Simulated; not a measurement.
CH$_{5}$GeNS: molecular dynamics (part 1 of 5)

System: CH$_{5}$GeNS.
Method: RKS r2SCANh/def2-SVP.

It belongs to a series of runs on one base structure; here: dynamics from the highest image of the converged band. Figures and captions count atoms from 1; the log counts them from 0 in places.

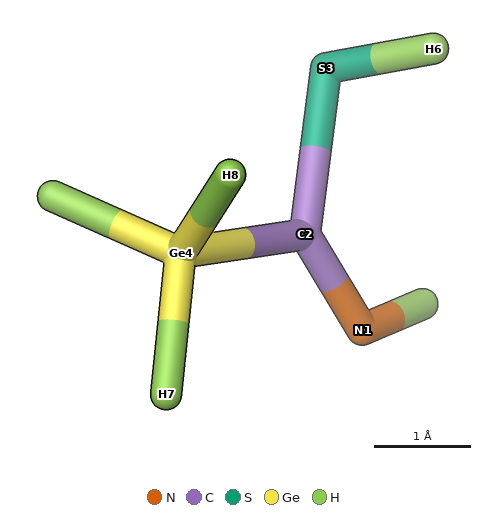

Fig. 1: The starting structure (stick view, seen at a tilt; atoms are numbered from 1 in the order of the input). Sticks mark near contacts. Bond lengths as drawn: C–Ge 1.97 Å, C–N 1.26 Å, C–S 1.85 Å, Ge–H 1.53 Å, H–N 1.03 Å and H–S 1.35 Å.

## The input
```yaml
crystal:
  periodic: [false, false, false]
  atoms:
    - { symbol: "N", position_ang: [-0.023177, 0.852969, -1.537578] }
    - { symbol: C, position_ang: [0.14762, 0.495832, -0.341571] }
    - { symbol: S, position_ang: [1.361359, 1.290711, 0.807469] }
    - { symbol: Ge, position_ang: [-0.912149, -0.952606, 0.461361] }
    - { symbol: H, position_ang: [0.593595, 1.63316, -1.797065] }
    - { symbol: H, position_ang: [2.401137, 0.563009, 0.349535] }
    - { symbol: H, position_ang: [-1.923482, -1.485043, -0.554935] }
    - { symbol: H, position_ang: [0.059866, -2.055275, 0.896522] }
    - { symbol: H, position_ang: [-1.616272, -0.388955, 1.69926] }
basis:
  gaussian: { orbitals: def2-SVP }
hamiltonian:
  xc: r2scanh
md:
  timestep: 0.5
  n_steps: 200
  ensemble: nve
  temperature: 300.0
  initial_velocities: maxwell_boltzmann
  seed: 9109
```

Launch command:
```bash
dft run input.yaml --threads 2 --pin off --max-ram 3072MiB --backend cpu --events-out ev --progress --plain --runs-dir out
```

## Output
```
Engine: dft, x86_64-unknown-linux-gnu
Functional definition: r2SCANh
  parameter a = 0.1
  parameter k0 = 0.174
  parameter k1 = 0.065
  parameter a1 = 4.9479
  exchange = (1 - a)*r2scan_x(k0 = k0, k1 = k1, a1 = a1) + a*exact_x
  correlation = r2scan_c
1118 factors; integrals over basis functions are off by at most 3.4e-4 eV
mean field evaluation 1: about -69941.5264 eV, gradient 4.5e1 eV
mean field evaluation 2: about -69929.4224 eV, gradient 8.1e1 eV
mean field evaluation 4: about -69945.6488 eV, gradient 6.6e0 eV
mean field evaluation 8: about -69945.7629 eV, gradient 4.0e-1 eV
mean field evaluation 16: about -69945.7632 eV, gradient 1.1e-5 eV
mean field -69945.76320719 eV, -2570.4593869231 hartree, gradient 1.1e-5 eV, S^2 0.000000; 0 other end points of the search recorded, 0 dependent functions left out
the calculation of the forces begins
reference -69945.76321622 eV, -2570.4593872550 hartree; 33, 33 occupied and 70, 70 virtual orbitals, 1118 factors
md step     0: t =     0.00 fs  T =   300.0 K  F+E_penalty+E_count = -69945.76320719 eV  E_kin = 0.271446 eV  conserved = -69945.49176119 eV  (27 SCF iters)
these checks for a lower state are left out or cut short: starts, cluster_reference, orbital_swaps, neighbouring_geometries, increment
1118 factors; integrals over basis functions are off by at most 3.4e-4 eV
mean field -69945.75330731 eV, -2570.4590231092 hartree, gradient 6.5e-5 eV, S^2 0.000000; 0 other end points of the search recorded, 0 dependent functions left out
the calculation of the forces begins
reference -69945.75331631 eV, -2570.4590234400 hartree; 33, 33 occupied and 70, 70 virtual orbitals, 1118 factors
md step     1: t =     0.50 fs  T =   289.1 K  F+E_penalty+E_count = -69945.75330731 eV  E_kin = 0.261621 eV  conserved = -69945.49168617 eV  (28 SCF iters)
[... from here on the SCF iterations and repeated set-up lines of each step are left out, up to the last step ...]
md step     2: t =     1.00 fs  T =   259.6 K  F+E_penalty+E_count = -69945.72598446 eV  E_kin = 0.234892 eV  conserved = -69945.49109263 eV  (27 SCF iters)
md step     3: t =     1.50 fs  T =   222.0 K  F+E_penalty+E_count = -69945.69102271 eV  E_kin = 0.200832 eV  conserved = -69945.49019059 eV  (27 SCF iters)
md step     4: t =     2.00 fs  T =   191.2 K  F+E_penalty+E_count = -69945.66251911 eV  E_kin = 0.173026 eV  conserved = -69945.48949298 eV  (28 SCF iters)
md step     5: t =     2.50 fs  T =   178.7 K  F+E_penalty+E_count = -69945.65115676 eV  E_kin = 0.161701 eV  conserved = -69945.48945601 eV  (27 SCF iters)
md step     6: t =     3.00 fs  T =   185.1 K  F+E_penalty+E_count = -69945.65755757 eV  E_kin = 0.167499 eV  conserved = -69945.49005846 eV  (28 SCF iters)
md step     7: t =     3.50 fs  T =   200.8 K  F+E_penalty+E_count = -69945.67255818 eV  E_kin = 0.181722 eV  conserved = -69945.49083664 eV  (28 SCF iters)
md step     8: t =     4.00 fs  T =   212.9 K  F+E_penalty+E_count = -69945.68396106 eV  E_kin = 0.192641 eV  conserved = -69945.49131988 eV  (28 SCF iters)
md step     9: t =     4.50 fs  T =   212.5 K  F+E_penalty+E_count = -69945.68366205 eV  E_kin = 0.192314 eV  conserved = -69945.49134771 eV  (27 SCF iters)
md step    10: t =     5.00 fs  T =   198.3 K  F+E_penalty+E_count = -69945.67042159 eV  E_kin = 0.179384 eV  conserved = -69945.49103742 eV  (28 SCF iters)
md step    11: t =     5.50 fs  T =   174.4 K  F+E_penalty+E_count = -69945.64841585 eV  E_kin = 0.157820 eV  conserved = -69945.49059552 eV  (28 SCF iters)
md step    12: t =     6.00 fs  T =   148.1 K  F+E_penalty+E_count = -69945.62418877 eV  E_kin = 0.134002 eV  conserved = -69945.49018649 eV  (28 SCF iters)
md step    13: t =     6.50 fs  T =   126.1 K  F+E_penalty+E_count = -69945.60403257 eV  E_kin = 0.114130 eV  conserved = -69945.48990208 eV  (27 SCF iters)
md step    14: t =     7.00 fs  T =   113.4 K  F+E_penalty+E_count = -69945.59241233 eV  E_kin = 0.102631 eV  conserved = -69945.48978166 eV  (28 SCF iters)
md step    15: t =     7.50 fs  T =   112.1 K  F+E_penalty+E_count = -69945.59122948 eV  E_kin = 0.101392 eV  conserved = -69945.48983778 eV  (25 SCF iters)
md step    16: t =     8.00 fs  T =   121.0 K  F+E_penalty+E_count = -69945.59956836 eV  E_kin = 0.109499 eV  conserved = -69945.49006903 eV  (28 SCF iters)
md step    17: t =     8.50 fs  T =   136.3 K  F+E_penalty+E_count = -69945.61375203 eV  E_kin = 0.123301 eV  conserved = -69945.49045141 eV  (28 SCF iters)
md step    18: t =     9.00 fs  T =   151.3 K  F+E_penalty+E_count = -69945.62782585 eV  E_kin = 0.136912 eV  conserved = -69945.49091420 eV  (28 SCF iters)
md step    19: t =     9.50 fs  T =   158.6 K  F+E_penalty+E_count = -69945.63481761 eV  E_kin = 0.143507 eV  conserved = -69945.49131106 eV  (28 SCF iters)
md step    20: t =    10.00 fs  T =   152.2 K  F+E_penalty+E_count = -69945.62911871 eV  E_kin = 0.137690 eV  conserved = -69945.49142849 eV  (28 SCF iters)
md step    21: t =    10.50 fs  T =   131.1 K  F+E_penalty+E_count = -69945.60972995 eV  E_kin = 0.118647 eV  conserved = -69945.49108321 eV  (28 SCF iters)
md step    22: t =    11.00 fs  T =   102.2 K  F+E_penalty+E_count = -69945.58278287 eV  E_kin = 0.092469 eV  conserved = -69945.49031437 eV  (28 SCF iters)
md step    23: t =    11.50 fs  T =    78.5 K  F+E_penalty+E_count = -69945.56054145 eV  E_kin = 0.071029 eV  conserved = -69945.48951291 eV  (28 SCF iters)
md step    24: t =    12.00 fs  T =    73.1 K  F+E_penalty+E_count = -69945.55533277 eV  E_kin = 0.066110 eV  conserved = -69945.48922320 eV  (24 SCF iters)
md step    25: t =    12.50 fs  T =    90.5 K  F+E_penalty+E_count = -69945.57154329 eV  E_kin = 0.081873 eV  conserved = -69945.48966998 eV  (23 SCF iters)
md step    26: t =    13.00 fs  T =   123.6 K  F+E_penalty+E_count = -69945.60237426 eV  E_kin = 0.111841 eV  conserved = -69945.49053344 eV  (28 SCF iters)
md step    27: t =    13.50 fs  T =   158.3 K  F+E_penalty+E_count = -69945.63448152 eV  E_kin = 0.143221 eV  conserved = -69945.49126075 eV  (28 SCF iters)
md step    28: t =    14.00 fs  T =   182.0 K  F+E_penalty+E_count = -69945.65616408 eV  E_kin = 0.164644 eV  conserved = -69945.49151978 eV  (28 SCF iters)
md step    29: t =    14.50 fs  T =   189.3 K  F+E_penalty+E_count = -69945.66260797 eV  E_kin = 0.171279 eV  conserved = -69945.49132876 eV  (27 SCF iters)
md step    30: t =    15.00 fs  T =   182.5 K  F+E_penalty+E_count = -69945.65601498 eV  E_kin = 0.165123 eV  conserved = -69945.49089189 eV  (27 SCF iters)
md step    31: t =    15.50 fs  T =   168.3 K  F+E_penalty+E_count = -69945.64270450 eV  E_kin = 0.152286 eV  conserved = -69945.49041850 eV  (27 SCF iters)
md step    32: t =    16.00 fs  T =   154.6 K  F+E_penalty+E_count = -69945.62988676 eV  E_kin = 0.139843 eV  conserved = -69945.49004333 eV  (28 SCF iters)
md step    33: t =    16.50 fs  T =   147.7 K  F+E_penalty+E_count = -69945.62343191 eV  E_kin = 0.133601 eV  conserved = -69945.48983136 eV  (27 SCF iters)
md step    34: t =    17.00 fs  T =   151.3 K  F+E_penalty+E_count = -69945.62671103 eV  E_kin = 0.136906 eV  conserved = -69945.48980497 eV  (28 SCF iters)
md step    35: t =    17.50 fs  T =   166.0 K  F+E_penalty+E_count = -69945.64014027 eV  E_kin = 0.150172 eV  conserved = -69945.48996838 eV  (28 SCF iters)
md step    36: t =    18.00 fs  T =   188.8 K  F+E_penalty+E_count = -69945.66111404 eV  E_kin = 0.170808 eV  conserved = -69945.49030610 eV  (28 SCF iters)
md step    37: t =    18.50 fs  T =   213.9 K  F+E_penalty+E_count = -69945.68431888 eV  E_kin = 0.193552 eV  conserved = -69945.49076736 eV  (27 SCF iters)
md step    38: t =    19.00 fs  T =   233.7 K  F+E_penalty+E_count = -69945.70268468 eV  E_kin = 0.211452 eV  conserved = -69945.49123299 eV  (27 SCF iters)
md step    39: t =    19.50 fs  T =   240.8 K  F+E_penalty+E_count = -69945.70937286 eV  E_kin = 0.217866 eV  conserved = -69945.49150672 eV  (28 SCF iters)
md step    40: t =    20.00 fs  T =   231.5 K  F+E_penalty+E_count = -69945.70083120 eV  E_kin = 0.209454 eV  conserved = -69945.49137693 eV  (29 SCF iters)
md step    41: t =    20.50 fs  T =   209.0 K  F+E_penalty+E_count = -69945.67985092 eV  E_kin = 0.189070 eV  conserved = -69945.49078081 eV  (27 SCF iters)
md step    42: t =    21.00 fs  T =   183.6 K  F+E_penalty+E_count = -69945.65614901 eV  E_kin = 0.166170 eV  conserved = -69945.48997925 eV  (28 SCF iters)
md step    43: t =    21.50 fs  T =   168.7 K  F+E_penalty+E_count = -69945.64215261 eV  E_kin = 0.152662 eV  conserved = -69945.48949084 eV  (27 SCF iters)
md step    44: t =    22.00 fs  T =   172.0 K  F+E_penalty+E_count = -69945.64527256 eV  E_kin = 0.155587 eV  conserved = -69945.48968589 eV  (28 SCF iters)
md step    45: t =    22.50 fs  T =   190.2 K  F+E_penalty+E_count = -69945.66254403 eV  E_kin = 0.172120 eV  conserved = -69945.49042388 eV  (27 SCF iters)
md step    46: t =    23.00 fs  T =   211.6 K  F+E_penalty+E_count = -69945.68265468 eV  E_kin = 0.191463 eV  conserved = -69945.49119181 eV  (27 SCF iters)
md step    47: t =    23.50 fs  T =   223.1 K  F+E_penalty+E_count = -69945.69346004 eV  E_kin = 0.201898 eV  conserved = -69945.49156180 eV  (27 SCF iters)
md step    48: t =    24.00 fs  T =   217.8 K  F+E_penalty+E_count = -69945.68854042 eV  E_kin = 0.197096 eV  conserved = -69945.49144402 eV  (28 SCF iters)
md step    49: t =    24.50 fs  T =   196.6 K  F+E_penalty+E_count = -69945.66892905 eV  E_kin = 0.177927 eV  conserved = -69945.49100200 eV  (28 SCF iters)
md step    50: t =    25.00 fs  T =   166.3 K  F+E_penalty+E_count = -69945.64092336 eV  E_kin = 0.150465 eV  conserved = -69945.49045859 eV  (27 SCF iters)
md step    51: t =    25.50 fs  T =   135.7 K  F+E_penalty+E_count = -69945.61272675 eV  E_kin = 0.122745 eV  conserved = -69945.48998208 eV  (28 SCF iters)
md step    52: t =    26.00 fs  T =   112.8 K  F+E_penalty+E_count = -69945.59174206 eV  E_kin = 0.102076 eV  conserved = -69945.48966604 eV  (28 SCF iters)
md step    53: t =    26.50 fs  T =   103.2 K  F+E_penalty+E_count = -69945.58296246 eV  E_kin = 0.093411 eV  conserved = -69945.48955127 eV  (25 SCF iters)
md step    54: t =    27.00 fs  T =   108.9 K  F+E_penalty+E_count = -69945.58821210 eV  E_kin = 0.098562 eV  conserved = -69945.48965019 eV  (25 SCF iters)
md step    55: t =    27.50 fs  T =   128.2 K  F+E_penalty+E_count = -69945.60590822 eV  E_kin = 0.115953 eV  conserved = -69945.48995550 eV  (28 SCF iters)
md step    56: t =    28.00 fs  T =   155.6 K  F+E_penalty+E_count = -69945.63122064 eV  E_kin = 0.140791 eV  conserved = -69945.49042993 eV  (27 SCF iters)
md step    57: t =    28.50 fs  T =   183.2 K  F+E_penalty+E_count = -69945.65677536 eV  E_kin = 0.165794 eV  conserved = -69945.49098121 eV  (27 SCF iters)
md step    58: t =    29.00 fs  T =   202.0 K  F+E_penalty+E_count = -69945.67424565 eV  E_kin = 0.182807 eV  conserved = -69945.49143902 eV  (28 SCF iters)
md step    59: t =    29.50 fs  T =   205.0 K  F+E_penalty+E_count = -69945.67708976 eV  E_kin = 0.185514 eV  conserved = -69945.49157618 eV  (27 SCF iters)
md step    60: t =    30.00 fs  T =   190.9 K  F+E_penalty+E_count = -69945.66398772 eV  E_kin = 0.172767 eV  conserved = -69945.49122059 eV  (28 SCF iters)
md step    61: t =    30.50 fs  T =   166.6 K  F+E_penalty+E_count = -69945.64116130 eV  E_kin = 0.150709 eV  conserved = -69945.49045261 eV  (28 SCF iters)
md step    62: t =    31.00 fs  T =   144.9 K  F+E_penalty+E_count = -69945.62078980 eV  E_kin = 0.131095 eV  conserved = -69945.48969433 eV  (29 SCF iters)
md step    63: t =    31.50 fs  T =   138.2 K  F+E_penalty+E_count = -69945.61453606 eV  E_kin = 0.125075 eV  conserved = -69945.48946129 eV  (27 SCF iters)
md step    64: t =    32.00 fs  T =   150.4 K  F+E_penalty+E_count = -69945.62598380 eV  E_kin = 0.136079 eV  conserved = -69945.48990449 eV  (28 SCF iters)
md step    65: t =    32.50 fs  T =   174.4 K  F+E_penalty+E_count = -69945.64845108 eV  E_kin = 0.157787 eV  conserved = -69945.49066419 eV  (27 SCF iters)
md step    66: t =    33.00 fs  T =   197.8 K  F+E_penalty+E_count = -69945.67018805 eV  E_kin = 0.178961 eV  conserved = -69945.49122728 eV  (28 SCF iters)
md step    67: t =    33.50 fs  T =   210.7 K  F+E_penalty+E_count = -69945.68200627 eV  E_kin = 0.190670 eV  conserved = -69945.49133632 eV  (28 SCF iters)
md step    68: t =    34.00 fs  T =   210.4 K  F+E_penalty+E_count = -69945.68143597 eV  E_kin = 0.190379 eV  conserved = -69945.49105719 eV  (27 SCF iters)
md step    69: t =    34.50 fs  T =   200.6 K  F+E_penalty+E_count = -69945.67209287 eV  E_kin = 0.181488 eV  conserved = -69945.49060526 eV  (28 SCF iters)
md step    70: t =    35.00 fs  T =   188.3 K  F+E_penalty+E_count = -69945.66057694 eV  E_kin = 0.170400 eV  conserved = -69945.49017664 eV  (27 SCF iters)
md step    71: t =    35.50 fs  T =   180.7 K  F+E_penalty+E_count = -69945.65341982 eV  E_kin = 0.163534 eV  conserved = -69945.48988622 eV  (28 SCF iters)
md step    72: t =    36.00 fs  T =   182.8 K  F+E_penalty+E_count = -69945.65515998 eV  E_kin = 0.165381 eV  conserved = -69945.48977850 eV  (28 SCF iters)
md step    73: t =    36.50 fs  T =   196.3 K  F+E_penalty+E_count = -69945.66750363 eV  E_kin = 0.177645 eV  conserved = -69945.48985892 eV  (28 SCF iters)
md step    74: t =    37.00 fs  T =   220.0 K  F+E_penalty+E_count = -69945.68915929 eV  E_kin = 0.199045 eV  conserved = -69945.49011460 eV  (28 SCF iters)
md step    75: t =    37.50 fs  T =   249.2 K  F+E_penalty+E_count = -69945.71604021 eV  E_kin = 0.225523 eV  conserved = -69945.49051708 eV  (27 SCF iters)
md step    76: t =    38.00 fs  T =   277.2 K  F+E_penalty+E_count = -69945.74180201 eV  E_kin = 0.250799 eV  conserved = -69945.49100325 eV  (27 SCF iters)
md step    77: t =    38.50 fs  T =   295.7 K  F+E_penalty+E_count = -69945.75897253 eV  E_kin = 0.267524 eV  conserved = -69945.49144894 eV  (26 SCF iters)
md step    78: t =    39.00 fs  T =   297.7 K  F+E_penalty+E_count = -69945.76102596 eV  E_kin = 0.269366 eV  conserved = -69945.49165997 eV  (27 SCF iters)
md step    79: t =    39.50 fs  T =   280.7 K  F+E_penalty+E_count = -69945.74539856 eV  E_kin = 0.253962 eV  conserved = -69945.49143703 eV  (28 SCF iters)
md step    80: t =    40.00 fs  T =   249.3 K  F+E_penalty+E_count = -69945.71633078 eV  E_kin = 0.225588 eV  conserved = -69945.49074328 eV  (28 SCF iters)
md step    81: t =    40.50 fs  T =   215.7 K  F+E_penalty+E_count = -69945.68504944 eV  E_kin = 0.195181 eV  conserved = -69945.48986886 eV  (28 SCF iters)
md step    82: t =    41.00 fs  T =   194.3 K  F+E_penalty+E_count = -69945.66512612 eV  E_kin = 0.175782 eV  conserved = -69945.48934457 eV  (28 SCF iters)
md step    83: t =    41.50 fs  T =   193.5 K  F+E_penalty+E_count = -69945.66457484 eV  E_kin = 0.175047 eV  conserved = -69945.48952798 eV  (28 SCF iters)
md step    84: t =    42.00 fs  T =   210.4 K  F+E_penalty+E_count = -69945.68066878 eV  E_kin = 0.190409 eV  conserved = -69945.49025967 eV  (28 SCF iters)
md step    85: t =    42.50 fs  T =   233.4 K  F+E_penalty+E_count = -69945.70223511 eV  E_kin = 0.211211 eV  conserved = -69945.49102444 eV  (28 SCF iters)
md step    86: t =    43.00 fs  T =   249.6 K  F+E_penalty+E_count = -69945.71720570 eV  E_kin = 0.225798 eV  conserved = -69945.49140769 eV  (27 SCF iters)
md step    87: t =    43.50 fs  T =   251.6 K  F+E_penalty+E_count = -69945.71899052 eV  E_kin = 0.227661 eV  conserved = -69945.49132977 eV  (27 SCF iters)
md step    88: t =    44.00 fs  T =   239.9 K  F+E_penalty+E_count = -69945.70804920 eV  E_kin = 0.217097 eV  conserved = -69945.49095265 eV  (28 SCF iters)
md step    89: t =    44.50 fs  T =   220.2 K  F+E_penalty+E_count = -69945.68971615 eV  E_kin = 0.199228 eV  conserved = -69945.49048819 eV  (28 SCF iters)
md step    90: t =    45.00 fs  T =   199.9 K  F+E_penalty+E_count = -69945.67100392 eV  E_kin = 0.180913 eV  conserved = -69945.49009052 eV  (28 SCF iters)
md step    91: t =    45.50 fs  T =   186.0 K  F+E_penalty+E_count = -69945.65811803 eV  E_kin = 0.168279 eV  conserved = -69945.48983893 eV  (27 SCF iters)
md step    92: t =    46.00 fs  T =   182.7 K  F+E_penalty+E_count = -69945.65506787 eV  E_kin = 0.165305 eV  conserved = -69945.48976321 eV  (27 SCF iters)
md step    93: t =    46.50 fs  T =   191.4 K  F+E_penalty+E_count = -69945.66308379 eV  E_kin = 0.173215 eV  conserved = -69945.48986903 eV  (28 SCF iters)
md step    94: t =    47.00 fs  T =   210.4 K  F+E_penalty+E_count = -69945.68049039 eV  E_kin = 0.190343 eV  conserved = -69945.49014707 eV  (28 SCF iters)
md step    95: t =    47.50 fs  T =   234.7 K  F+E_penalty+E_count = -69945.70290131 eV  E_kin = 0.212339 eV  conserved = -69945.49056215 eV  (27 SCF iters)
md step    96: t =    48.00 fs  T =   257.4 K  F+E_penalty+E_count = -69945.72389181 eV  E_kin = 0.232865 eV  conserved = -69945.49102672 eV  (27 SCF iters)
md step    97: t =    48.50 fs  T =   270.9 K  F+E_penalty+E_count = -69945.73651989 eV  E_kin = 0.245144 eV  conserved = -69945.49137588 eV  (27 SCF iters)
md step    98: t =    49.00 fs  T =   270.3 K  F+E_penalty+E_count = -69945.73596836 eV  E_kin = 0.244576 eV  conserved = -69945.49139204 eV  (27 SCF iters)
md step    99: t =    49.50 fs  T =   256.3 K  F+E_penalty+E_count = -69945.72279420 eV  E_kin = 0.231864 eV  conserved = -69945.49092986 eV  (27 SCF iters)
md step   100: t =    50.00 fs  T =   237.3 K  F+E_penalty+E_count = -69945.70481181 eV  E_kin = 0.214694 eV  conserved = -69945.49011754 eV  (27 SCF iters)
md step   101: t =    50.50 fs  T =   227.0 K  F+E_penalty+E_count = -69945.69477875 eV  E_kin = 0.205356 eV  conserved = -69945.48942323 eV  (27 SCF iters)
md step   102: t =    51.00 fs  T =   236.4 K  F+E_penalty+E_count = -69945.70327679 eV  E_kin = 0.213922 eV  conserved = -69945.48935436 eV  (28 SCF iters)
md step   103: t =    51.50 fs  T =   266.7 K  F+E_penalty+E_count = -69945.73130680 eV  E_kin = 0.241319 eV  conserved = -69945.48998798 eV  (28 SCF iters)
md step   104: t =    52.00 fs  T =   307.6 K  F+E_penalty+E_count = -69945.76919247 eV  E_kin = 0.278307 eV  conserved = -69945.49088574 eV  (28 SCF iters)
md step   105: t =    52.50 fs  T =   344.2 K  F+E_penalty+E_count = -69945.80295093 eV  E_kin = 0.311441 eV  conserved = -69945.49151001 eV  (28 SCF iters)
md step   106: t =    53.00 fs  T =   365.5 K  F+E_penalty+E_count = -69945.82234618 eV  E_kin = 0.330723 eV  conserved = -69945.49162343 eV  (26 SCF iters)
md step   107: t =    53.50 fs  T =   368.6 K  F+E_penalty+E_count = -69945.82479575 eV  E_kin = 0.333478 eV  conserved = -69945.49131767 eV  (27 SCF iters)
md step   108: t =    54.00 fs  T =   357.6 K  F+E_penalty+E_count = -69945.81435843 eV  E_kin = 0.323539 eV  conserved = -69945.49081925 eV  (27 SCF iters)
md step   109: t =    54.50 fs  T =   340.5 K  F+E_penalty+E_count = -69945.79843357 eV  E_kin = 0.308106 eV  conserved = -69945.49032756 eV  (27 SCF iters)
md step   110: t =    55.00 fs  T =   325.7 K  F+E_penalty+E_count = -69945.78462776 eV  E_kin = 0.294665 eV  conserved = -69945.48996298 eV  (28 SCF iters)
md step   111: t =    55.50 fs  T =   319.3 K  F+E_penalty+E_count = -69945.77873081 eV  E_kin = 0.288951 eV  conserved = -69945.48977999 eV  (28 SCF iters)
```

Time and hardware: the r2SCANh/def2-SVP dynamics run behind this (9 atoms in its input) needed 8.8 min (wall time) on 2 threads of AMD EPYC 9R14 (Zen 4), with a peak memory of 0.28 GiB. The host was shared, and the program was a development build.
